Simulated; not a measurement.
# Ta2Ni: a trial structure relaxed, part 2 of 4

Where does Ta2Ni go from the start given, AlB2 type (P6/mmm, No. 191)?

DFT PBE, scalar-relativistic, plane waves, PAW. The steps go on from the part before.

## Step 3: Coarse relaxation (candidate A)

File input.yaml:

```yaml
crystal:
  lattice:
    - [3.6969790078, 0.0, 0.0]
    - [-1.8484895039, 3.201677738, 0.0]
    - [0.0, 0.0, 3.9917547426]
  atoms:
    - { symbol: Ta, position: [0.3333333333, 0.6666666667, 0.5] }
    - { symbol: Ta, position: [0.6666666667, 0.3333333333, 0.5] }
    - { symbol: Ni, position: [0.0, 0.0, 0.0] }
basis:
  ecutwfc: 420
kpoints:
  mp_grid: { grid: [6, 6, 4] }
hamiltonian:
  xc: pbe
scf:
  occupations: { method: gaussian, width: 0.1 }
  lower_state_search: "off"
output:
  forces: true
  stress: true
  eigenvalues: true
relax:
  adjacent_minimum: "off"
  f_tol: 0.04
  max_steps: 70
  cell: { stress_tol: 0.4 }
```

Started as:

```
$ dft run input.yaml --threads 1 --pin off --max-ram 2560MiB --backend cpu --events-out ev --progress --plain --runs-dir out
```

What it wrote:

```text
Warning: RAYON_NUM_THREADS=1 ignored (pool sized by the plan → 1); use --threads N
Engine: dft, x86_64-unknown-linux-gnu
Pseudopotentials: kind: paw
Pseudopotential: Ta, paw, valence charge 13, recommended cutoff 420 eV (normal), Ta.paw
Pseudopotential: Ni, paw, valence charge 18, recommended cutoff 420 eV (normal), Ni.paw
Functional definition: PBE
  parameter kappa = 0.804
  parameter beta = 0.06672455060314922
  exchange = pbe_x(kappa = kappa, mu = beta*pi^2/3)
  correlation = pbe_c(beta = beta)
Crystal: 3 atoms, lattice volume = 47.249 Å³
Basis set: ecut = 420 eV, 901 PW (Γ), exchange–correlation on 50×50×54 points (8 copies of the dense FFT grid, shifted against one another)
Bands: 27, of which v1, the nominal top of the filled ones, is band 22 counted from 1 (21 counted from 0)
Symmetry: 24 space group operations
Space group: P6/mmm (ITA 191), of the structure as read, at distance tolerance 3.6e-5 Å
k-points: 21 of 144
Non-local potential: Ta, projectors of the file, l = 0: 3, l = 1: 2, l = 2: 2, l = 3: 1
Non-local potential: Ni, projectors of the file, l = 0: 3, l = 1: 2, l = 2: 3, l = 3: 1
PAW form: soft (Blöchl's): semilocal exchange-correlation on the pseudo side does not see the compensation charge
PAW one-centre angular grid: Ta, 590 points (default); XC on 64 Gauss nodes
PAW one-centre angular grid: Ni, 590 points (default); XC on 64 Gauss nodes
Initial density: superposition of atomic densities (neutral atoms: chi_scale 0, normalization atom), corrected by the library's trained network
Initial wavefunctions: pseudopotential atomic-orbital guess
Functional: x = pbe(κ = 0.804, μ = 0.2195149727645171), c = pbe(β = 0.06672455060314922)
SCF iter   1: F=—  HF=-25695.270333 eV  |F-HF|=—  |Δ(HF+E_count)|=         —  Δρ=1.29e-2  dr2=7.17e-2  ethr=1.77e-3  ⟨swp⟩=5.4  Hψ=2265  notcnv=0
preconditioner: auto → Kerker (q_TF=auto, 2.696 Å⁻¹)  [metal: Δε(μ)=0.031 eV  Ē_g=5.089 eV  σ=0.100 eV  W_gap=0.17  n_scr=20 (ndim 8)  ℏωp=24.2 eV  f_vac=0.000  D(μ)=4.48/eV (n_scr^D=58)]
SCF iter   2: F=—  HF=-25695.266467 eV  |F-HF|=—  |Δ(HF+E_count)|=   3.87e-3  Δρ=6.90e-3  dr2=2.37e-2  ethr=1.63e-4  ⟨swp⟩=1.0  Hψ=735  notcnv=0
SCF iter   3: F=—  HF=-25695.262113 eV  |F-HF|=—  |Δ(HF+E_count)|=   4.35e-3  Δρ=1.56e-3  dr2=1.93e-3  ethr=5.38e-5  ⟨swp⟩=2.1  Hψ=649  notcnv=0
SCF iter   4: F=—  HF=-25695.261540 eV  |F-HF|=—  |Δ(HF+E_count)|=   5.72e-4  Δρ=6.17e-4  dr2=2.10e-4  ethr=4.38e-6  ⟨swp⟩=2.0  Hψ=761  notcnv=0
SCF iter   5: F=—  HF=-25695.261498 eV  |F-HF|=—  |Δ(HF+E_count)|=   4.27e-5  Δρ=3.21e-4  dr2=3.98e-5  ethr=4.77e-7  ⟨swp⟩=2.0  Hψ=815  notcnv=0
SCF iter   6: F=—  HF=-25695.261433 eV  |F-HF|=—  |Δ(HF+E_count)|=   6.51e-5  Δρ=7.06e-5  dr2=1.42e-6  ethr=9.04e-8  ⟨swp⟩=1.1  Hψ=585  notcnv=0
SCF iter   7: F=—  HF=-25695.261432 eV  |F-HF|=—  |Δ(HF+E_count)|=   5.34e-7  Δρ=3.00e-5  dr2=4.05e-7  ethr=3.24e-9  ⟨swp⟩=2.0  Hψ=1016  notcnv=0
SCF iter   8: F=-25695.261432 eV  HF=-25695.261432 eV  |F-HF|=2.05e-8  |Δ(HF+E_count)|=   2.90e-8  Δρ=8.19e-6  dr2=2.77e-8  ethr=2.27e-10  ⟨swp⟩=4.2  Hψ=2338  notcnv=0
SCF 1 converged in 8 iterations: F = -25695.261432 eV  dr2 = 2.77e-8
relax step   1: F+E_penalty+E_count = -25695.26143194 eV  Δ(F+E_penalty+E_count) = +0.000e0 eV  max|allowed force component| = 8.882e-16 eV/Å  Δτ_max = 0.0000 Å  P = +53.434 GPa  Ω = 47.249 Å³  (8 SCF iters, dr2 threshold 1.00e-7 eV, accepted)
Crystal: 3 atoms, lattice volume = 50.961 Å³
Basis set: ecut = 420 eV, 1021 PW (Γ), exchange–correlation on 50×50×54 points (8 copies of the dense FFT grid, shifted against one another)
Initial density: handed on by an earlier stage of this run
Initial wavefunctions: those handed on with the density
SCF iter   1: F=—  HF=-25697.699813 eV  |F-HF|=—  |Δ(HF+E_count)|=         —  Δρ=4.53e-2  dr2=1.38e0  ethr=3.10e-3  ⟨swp⟩=6.4  Hψ=2766  notcnv=0
preconditioner: auto → Kerker (q_TF=auto, 2.662 Å⁻¹)  [metal: Δε(μ)=0.039 eV  Ē_g=4.686 eV  σ=0.100 eV  W_gap=0.21  n_scr=20 (ndim 8)  ℏωp=23.3 eV  f_vac=0.000  D(μ)=3.88/eV (n_scr^D=40)]
SCF iter   2: F=—  HF=-25697.626399 eV  |F-HF|=—  |Δ(HF+E_count)|=   7.34e-2  Δρ=1.57e-2  dr2=2.48e-1  ethr=3.10e-3  ⟨swp⟩=1.4  Hψ=750  notcnv=0  defer=1
SCF iter   3: F=—  HF=-25697.602231 eV  |F-HF|=—  |Δ(HF+E_count)|=   2.42e-2  Δρ=3.55e-3  dr2=8.93e-3  ethr=5.63e-4  ⟨swp⟩=2.0  Hψ=636  notcnv=0  defer=2
SCF iter   4: F=—  HF=-25697.601303 eV  |F-HF|=—  |Δ(HF+E_count)|=   9.28e-4  Δρ=2.49e-3  dr2=2.41e-3  ethr=2.03e-5  ⟨swp⟩=2.0  Hψ=707  notcnv=0  defer=2
SCF iter   5: F=—  HF=-25697.601057 eV  |F-HF|=—  |Δ(HF+E_count)|=   2.46e-4  Δρ=8.84e-4  dr2=4.75e-4  ethr=5.47e-6  ⟨swp⟩=1.9  Hψ=656  notcnv=0  defer=2
SCF iter   6: F=—  HF=-25697.601013 eV  |F-HF|=—  |Δ(HF+E_count)|=   4.40e-5  Δρ=2.76e-4  dr2=5.10e-5  ethr=1.08e-6  ⟨swp⟩=1.4  Hψ=571  notcnv=0  defer=2
SCF iter   7: F=—  HF=-25697.600987 eV  |F-HF|=—  |Δ(HF+E_count)|=   2.55e-5  Δρ=1.76e-4  dr2=1.50e-5  ethr=1.16e-7  ⟨swp⟩=2.0  Hψ=896  notcnv=0  defer=3
SCF iter   8: F=—  HF=-25697.600986 eV  |F-HF|=—  |Δ(HF+E_count)|=   9.78e-7  Δρ=6.34e-5  dr2=2.26e-6  ethr=3.42e-8  ⟨swp⟩=1.1  Hψ=565  notcnv=0  defer=3
SCF iter   9: F=-25697.600986 eV  HF=-25697.600986 eV  |F-HF|=5.00e-9  |Δ(HF+E_count)|=   1.80e-7  Δρ=3.81e-6  dr2=1.05e-8  ethr=6.82e-10  ⟨swp⟩=4.9  Hψ=2380  notcnv=0
SCF 2 converged in 9 iterations: F = -25697.600986 eV  dr2 = 1.05e-8
relax step   2: F+E_penalty+E_count = -25697.60098609 eV  Δ(F+E_penalty+E_count) = -2.340e0 eV  max|allowed force component| = 3.207e-16 eV/Å  Δτ_max = 0.0000 Å  P = +26.305 GPa  Ω = 50.961 Å³  energy of the carried Pulay correction = -1.730e-3 eV  (9 SCF iters, dr2 threshold 3.00e-7 eV, accepted)
Crystal: 3 atoms, lattice volume = 52.186 Å³
Basis set: ecut = 420 eV, 997 PW (Γ), exchange–correlation on 50×50×54 points (8 copies of the dense FFT grid, shifted against one another)
iter 1 solved again at ethr=1.23e-3 eV; its pass at ethr=3.10e-3 eV (dr2=5.41e-1 eV) is discarded
SCF iter   1: F=—  HF=-25699.264912 eV  |F-HF|=—  |Δ(HF+E_count)|=         —  Δρ=2.69e-2  dr2=5.35e-1  ethr=1.23e-3  ⟨swp⟩=1.0  Hψ=3543  notcnv=0
preconditioner: auto → Kerker (q_TF=auto, 2.652 Å⁻¹)  [metal: Δε(μ)=0.039 eV  Ē_g=4.425 eV  σ=0.100 eV  W_gap=0.21  n_scr=20 (ndim 8)  ℏωp=23.0 eV  f_vac=0.000  D(μ)=5.19/eV (n_scr^D=70)]
SCF iter   2: F=—  HF=-25699.233797 eV  |F-HF|=—  |Δ(HF+E_count)|=   3.11e-2  Δρ=1.25e-2  dr2=1.42e-1  ethr=1.22e-3  ⟨swp⟩=1.8  Hψ=599  notcnv=0
SCF iter   3: F=—  HF=-25699.219154 eV  |F-HF|=—  |Δ(HF+E_count)|=   1.46e-2  Δρ=1.59e-3  dr2=2.00e-3  ethr=3.22e-4  ⟨swp⟩=1.4  Hψ=613  notcnv=0
SCF iter   4: F=—  HF=-25699.218496 eV  |F-HF|=—  |Δ(HF+E_count)|=   6.57e-4  Δρ=1.11e-3  dr2=5.18e-4  ethr=4.54e-6  ⟨swp⟩=2.0  Hψ=1066  notcnv=0
SCF iter   5: F=—  HF=-25699.218456 eV  |F-HF|=—  |Δ(HF+E_count)|=   4.04e-5  Δρ=2.80e-4  dr2=4.06e-5  ethr=1.18e-6  ⟨swp⟩=2.0  Hψ=679  notcnv=0
SCF iter   6: F=—  HF=-25699.218442 eV  |F-HF|=—  |Δ(HF+E_count)|=   1.35e-5  Δρ=1.88e-4  dr2=7.92e-6  ethr=9.23e-8  ⟨swp⟩=2.0  Hψ=808  notcnv=0
SCF iter   7: F=—  HF=-25699.218440 eV  |F-HF|=—  |Δ(HF+E_count)|=   2.01e-6  Δρ=3.41e-5  dr2=9.25e-7  ethr=1.80e-8  ⟨swp⟩=2.0  Hψ=902  notcnv=0
SCF iter   8: F=-25699.218440 eV  HF=-25699.218440 eV  |F-HF|=4.24e-8  |Δ(HF+E_count)|=   8.05e-8  Δρ=8.59e-6  dr2=7.03e-8  ethr=6.82e-10  ⟨swp⟩=6.7  Hψ=2573  notcnv=0
SCF 3 converged in 8 iterations: F = -25699.218440 eV  dr2 = 7.03e-8
relax step   3: F+E_penalty+E_count = -25699.21844035 eV  Δ(F+E_penalty+E_count) = -1.617e0 eV  max|allowed force component| = 3.521e-16 eV/Å  Δτ_max = 0.0000 Å  P = +12.650 GPa  Ω = 52.186 Å³  energy of the carried Pulay correction = -2.220e-3 eV  (8 SCF iters, dr2 threshold 3.00e-7 eV, accepted)
[... from here on, the SCF cycles and remarks between the steps are left out ...]
relax step   4: F+E_penalty+E_count = -25700.25281926 eV  Δ(F+E_penalty+E_count) = -1.034e0 eV  max|allowed force component| = 1.184e-15 eV/Å  Δτ_max = 0.0000 Å  P = +5.801 GPa  Ω = 52.059 Å³  energy of the carried Pulay correction = -2.104e-3 eV  (8 SCF iters, dr2 threshold 3.00e-7 eV, accepted)
relax step   5: F+E_penalty+E_count = -25701.02666778 eV  Δ(F+E_penalty+E_count) = -7.738e-1 eV  max|allowed force component| = 2.220e-16 eV/Å  Δτ_max = 0.0000 Å  P = +2.781 GPa  Ω = 51.096 Å³  energy of the carried Pulay correction = -1.612e-3 eV  (7 SCF iters, dr2 threshold 3.00e-7 eV, accepted)
relax step   6: F+E_penalty+E_count = -25701.63060348 eV  Δ(F+E_penalty+E_count) = -6.039e-1 eV  max|allowed force component| = 4.318e-17 eV/Å  Δτ_max = 0.0000 Å  P = +3.137 GPa  Ω = 49.706 Å³  energy of the carried Pulay correction = -9.145e-4 eV  (7 SCF iters, dr2 threshold 3.00e-7 eV, accepted)
relax step   7: F+E_penalty+E_count = -25702.18930991 eV  Δ(F+E_penalty+E_count) = -5.587e-1 eV  max|allowed force component| = 4.379e-16 eV/Å  Δτ_max = 0.0000 Å  P = +2.974 GPa  Ω = 48.330 Å³  energy of the carried Pulay correction = -2.039e-4 eV  (9 SCF iters, dr2 threshold 3.00e-7 eV, accepted)
relax step   8: F+E_penalty+E_count = -25702.47409019 eV  Δ(F+E_penalty+E_count) = -2.848e-1 eV  max|allowed force component| = 1.727e-16 eV/Å  Δτ_max = 0.0000 Å  P = +6.581 GPa  Ω = 46.588 Å³  energy of the carried Pulay correction = +7.090e-4 eV  (7 SCF iters, dr2 threshold 3.00e-7 eV, accepted)
relax step   9: F+E_penalty+E_count = -25702.50412055 eV  Δ(F+E_penalty+E_count) = -3.003e-2 eV  max|allowed force component| = 2.159e-16 eV/Å  Δτ_max = 0.0000 Å  P = -1.992 GPa  Ω = 48.415 Å³  energy of the carried Pulay correction = -1.824e-4 eV  (7 SCF iters, dr2 threshold 3.00e-7 eV, accepted)
relax step  10: F+E_penalty+E_count = -25702.50732459 eV  Δ(F+E_penalty+E_count) = -3.204e-3 eV  max|allowed force component| = 5.181e-16 eV/Å  Δτ_max = 0.0000 Å  P = -0.010 GPa  Ω = 47.935 Å³  energy of the carried Pulay correction = +5.155e-5 eV  (6 SCF iters, dr2 threshold 3.00e-7 eV, accepted)
relax step  11: F+E_penalty+E_count = -25702.64974096 eV  Δ(F+E_penalty+E_count) = -1.424e-1 eV  max|allowed force component| = 5.921e-16 eV/Å  Δτ_max = 0.0000 Å  P = +3.935 GPa  Ω = 47.935 Å³  stress off target by 5.81e0 GPa  SCF on the basis re-selected at this cell (its energy is not comparable with the rows above)  (7 SCF iters)
relax step  12: F+E_penalty+E_count = -25702.67110821 eV  Δ(F+E_penalty+E_count) = -2.137e-2 eV  max|allowed force component| = 1.110e-16 eV/Å  Δτ_max = 0.0000 Å  P = +0.889 GPa  Ω = 48.746 Å³  energy of the carried Pulay correction = -3.436e-4 eV  (6 SCF iters, dr2 threshold 3.00e-7 eV, accepted)
relax step  13: F+E_penalty+E_count = -25702.67172347 eV  Δ(F+E_penalty+E_count) = -6.153e-4 eV  max|allowed force component| = 1.850e-16 eV/Å  Δτ_max = 0.0000 Å  P = +0.003 GPa  Ω = 49.002 Å³  energy of the carried Pulay correction = -4.582e-4 eV  (6 SCF iters, dr2 threshold 3.00e-7 eV, accepted)
iter 1 solved again at ethr=7.50e-8 eV; its pass at ethr=3.10e-3 eV (dr2=3.30e-5 eV) is discarded
SCF iter   1: F=—  HF=-25702.671903 eV  |F-HF|=—  |Δ(HF+E_count)|=         —  Δρ=4.80e-4  dr2=2.47e-6  ethr=7.50e-8  ⟨swp⟩=3.0  Hψ=3660  notcnv=0
preconditioner: auto → none  [metal: Δε(μ)=0.012 eV  Ē_g=4.297 eV  σ=0.100 eV  W_gap=0.07  n_scr=8 (ndim 8)  ℏωp=23.7 eV  f_vac=0.000  D(μ)=6.87/eV (n_scr^D=112)]
SCF iter   2: F=—  HF=-25702.672096 eV  |F-HF|=—  |Δ(HF+E_count)|=   1.93e-4  Δρ=2.40e-4  dr2=6.13e-7  ethr=5.61e-9  ⟨swp⟩=1.0  Hψ=567  notcnv=0
SCF iter   3: F=—  HF=-25702.672154 eV  |F-HF|=—  |Δ(HF+E_count)|=   5.80e-5  Δρ=3.97e-6  dr2=2.60e-9  ethr=1.39e-9  ⟨swp⟩=1.0  Hψ=567  notcnv=0
iter 4 did not close the SCF: its close was put off for the readings that it lacked (scf_convergence_deferred on its scf_iter line)
SCF iter   4: F=-25702.672154 eV  HF=-25702.672154 eV  |F-HF|=8.73e-11  |Δ(HF+E_count)|=   9.14e-9  Δρ=1.03e-6  dr2=2.19e-10  ethr=5.92e-12  ⟨swp⟩=2.1  Hψ=848  notcnv=0
iter 5 did not close the SCF: its close was put off for the readings that it lacked (scf_convergence_deferred on its scf_iter line)
SCF iter   5: F=-25702.672154 eV  HF=-25702.672154 eV  |F-HF|=1.46e-11  |Δ(HF+E_count)|=  7.64e-11  Δρ=2.85e-7  dr2=1.99e-11  ethr=1.00e-12  ⟨swp⟩=2.0  Hψ=742  notcnv=0
SCF iter   6: F=-25702.672154 eV  HF=-25702.672154 eV  |F-HF|=1.46e-11  |Δ(HF+E_count)|=  7.28e-12  Δρ=8.26e-8  dr2=1.78e-12  ethr=1.00e-12  ⟨swp⟩=2.0  Hψ=1640  notcnv=0
SCF 14 converged in 6 iterations: F = -25702.672154 eV  dr2 = 1.78e-12
relax step  14: F+E_penalty+E_count = -25702.67215399 eV  Δ(F+E_penalty+E_count) = -4.305e-4 eV  max|allowed force component| = 1.480e-16 eV/Å  Δτ_max = 0.0000 Å  P = -0.006 GPa  Ω = 49.002 Å³  stress off target by 6.04e-2 GPa  SCF on the basis re-selected at this cell (its energy is not comparable with the rows above)  (6 SCF iters)
basis re-selected at this cell: Δ(F+E_penalty+E_count) = -4.305e-4 eV, ΔP = -0.009 GPa vs the last step (what re-selecting the basis moved, of the pressure what is left beyond the Pulay correction that the steps carried, after the strain that the cell walked since its last selection, with what the two solves' SCF thresholds leave and, on support functions, any second-order correction that the steps lacked; it is no measure of the basis error at this ecutwfc). This SCF's stress stands 6.04e-2 GPa from its target on what of the cell is left free (relax.cell.stress_tol is 4.00e-1 GPa) and its largest allowed force component is 1.48e-16 eV/Å (relax.f_tol is 4.00e-2 eV/Å): within both
SCF converged after 6 iterations
Free energy (F): -25702.672154 eV
Harris-Foulkes:  -25702.672154 eV  (|F-HF|=1.46e-11)
Internal energy: -25702.637802 eV  (E = F + TS)
E sigma→0 (E₀):  -25702.654978 eV
Entropy (-TS):   -0.034352 eV (-11.451 meV/atom)
Fermi energy:    17.832782 eV
--- Per-component energies (eV) ---
  E_band       = -524.026051
  E_kinetic    = 1014.037244
  E_local      = -5241.232113  (includes V_loc(G=0)·N_el)
  E_nonlocal   = 668.441664
  E_hartree    = 2152.274238
  E_xc         = -520.580108
  E_vxc        = -515.936958  (∫ρ·V_xc dr)
  E_paw        = -18424.698254  (= ΣΔE_a)
  E_vpaw       = -753.885081  (= ΣTr[D̂ρ^β])
  E_aug_tail   = 0.000776  (compensation charges beyond the density's cutoff)
  E_ewald      = -5350.881250
  E_smearing   = -0.034352  (= −TS)
  E_closure    = -0.000000  (closes the sum)
  Σ components = -25702.672154   (vs F -25702.672154, Δ=0.00e0)
--- Forces (eV/Å), atoms counted from 1 ---
  atom   1  Ta    -0.00000000     0.00000000    -0.00000000
  atom   2  Ta     0.00000000    -0.00000000     0.00000000
  atom   3  Ni    -0.00000000     0.00000000     0.00000000
  max |Σ_I F_I| component: 2.10e-30 eV/Å
--- Stress (GPa, compression-positive) ---
        0.020801       0.000000      -0.000000
       -0.000000       0.020801      -0.000000
       -0.000000      -0.000000      -0.060411
  P = ⅓ Tr σ = -0.0063 GPa (-0.063 kbar)
--- Band table (eV; the first three rows and the last of 21) ---
  k-point 0: bands = ["-85.1656", "-49.7141", "-49.5025", "-45.5518", "-45.5446", "-45.5446", "-16.7777", "-16.7777", "-15.7287", "-15.6708", "-15.6708", "-15.4854", "9.6973", "14.2596", "15.9291", "15.9291", "16.0395", "16.0395", "16.0629", "16.3687", "16.7302", "16.7302", "18.1392", "18.1392", "20.6570", "20.6570", "23.1647"]
  k-point 1: bands = ["-85.1641", "-49.6693", "-49.4597", "-45.5712", "-45.5429", "-45.5429", "-16.6991", "-16.6991", "-16.3683", "-16.0644", "-15.6121", "-15.6121", "11.2951", "15.1282", "15.1282", "15.4237", "15.4237", "15.5042", "17.5947", "17.6395", "17.6395", "17.9123", "17.9123", "19.2916", "19.2916", "19.5505", "21.1803"]
  k-point 2: bands = ["-85.1627", "-49.6242", "-49.4167", "-45.5906", "-45.5412", "-45.5412", "-16.9575", "-16.6189", "-16.6189", "-16.6027", "-15.5526", "-15.5526", "13.7900", "14.0765", "14.0765", "15.1253", "15.1253", "15.4508", "17.6688", "17.6688", "17.9495", "17.9495", "18.4419", "19.3231", "19.3231", "20.1554", "20.1554"]
  k-point 20: bands = ["-85.1627", "-49.5214", "-49.5214", "-45.5907", "-45.5412", "-45.5412", "-16.7813", "-16.7813", "-16.7528", "-16.0936", "-16.0936", "-15.3992", "13.0199", "15.2759", "15.2759", "15.3784", "15.3784", "15.3900", "16.3284", "16.3284", "17.4569", "17.5093", "17.5093", "20.4619", "20.6651", "22.3699", "22.3699"]
--- Relaxed structure (12 steps of the walk, 12 accepted, 2 SCFs on fresh bases) ---
  F+E_penalty+E_count = -25702.67215399 eV   max|allowed force component| = 1.480e-16 eV/Å   (the final SCF, on the basis selected at the relaxed cell)
  cell:  # Å, volume = 49.0021 Å³
    - [4.549323518241463, 9.70592225284792e-34, 7.582609944675526e-33]
    - [-2.2746617591207317, 3.939829736831106, -2.938482525704318e-33]
    - [9.32136147927868e-33, 7.088487816941958e-35, 2.7339496870696944]
  atoms:
    - { symbol: Ta, position: [0.3333333333333333, 0.6666666666666666, 0.49999999999999994] }
    - { symbol: Ta, position: [0.6666666666666666, 0.3333333333333333, 0.49999999999999994] }
    - { symbol: Ni, position: [-1.610382516720897e-33, -2.924141721306488e-35, -2.64273438762797e-35] }
```

Run time: 28 s. Hardware: 1 thread of Intel Xeon Platinum 8488C (Sapphire Rapids), shared host; peak memory 0.38 GiB.

Relaxation path:

| step | E - E(step 1) (eV/cell) | largest force component (eV/Å) | pressure (GPa) | volume (Å³) |
| --- | --- | --- | --- | --- |
| 1 | 0.0000 | 0.0000 | 53.43 | 47.25 |
| 2 | -2.3396 | 0.0000 | 26.30 | 50.96 |
| 3 | -3.9570 | 0.0000 | 12.65 | 52.19 |
| 4 | -4.9914 | 0.0000 | 5.80 | 52.06 |
| 5 | -5.7652 | 0.0000 | 2.78 | 51.10 |
| 6 | -6.3692 | 0.0000 | 3.14 | 49.71 |
| 7 | -6.9279 | 0.0000 | 2.97 | 48.33 |
| 8 | -7.2127 | 0.0000 | 6.58 | 46.59 |
| 9 | -7.2427 | 0.0000 | -1.99 | 48.41 |
| 10 | -7.2459 | 0.0000 | -0.01 | 47.93 |
| 11 | -7.3883 | 0.0000 | 3.93 | 47.93 |
| 12 | -7.4097 | 0.0000 | 0.89 | 48.75 |
| 13 | -7.4103 | 0.0000 | 0.00 | 49.00 |
| 14 | -7.4107 | 0.0000 | -0.01 | 49.00 |

Step 1 is the start. Steps 11, 14 each repeat the geometry before them on a plane-wave basis chosen anew, so the energy can jump there without any move.

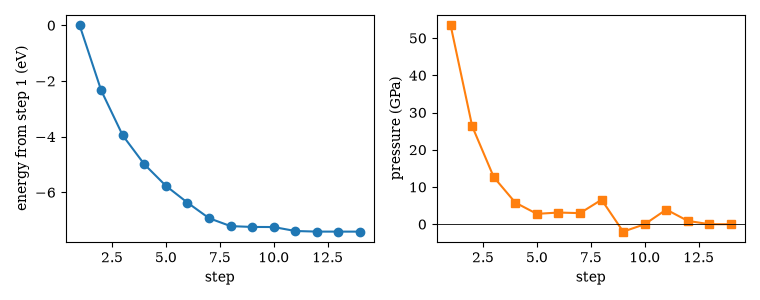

Energy and pressure along the relaxation.

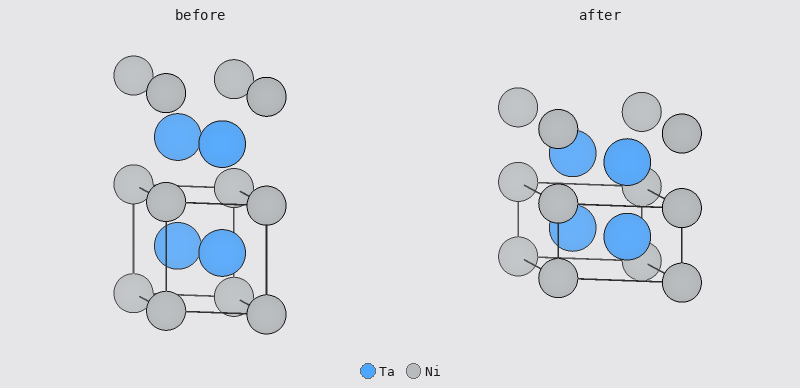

The structure before (left) and after (right) the relaxation, drawn at the same scale.

|  | before | after | change |
| --- | --- | --- | --- |
| a (Å) | 3.697 | 4.549 | +23.1 % |
| b (Å) | 3.697 | 4.549 | +23.1 % |
| c (Å) | 3.992 | 2.734 | -31.5 % |
| volume (Å³/atom) | 15.75 | 16.33 | +3.7 % |
| shortest distance (Å) | 2.134 | 2.627 | +23.1 % |
| space group (0.01 Å) | P6/mmm | P6/mmm | same |

The run keeps the 24 symmetry operations of the start, so it could not have lowered the symmetry.

(Continued in part 3 of 4.)
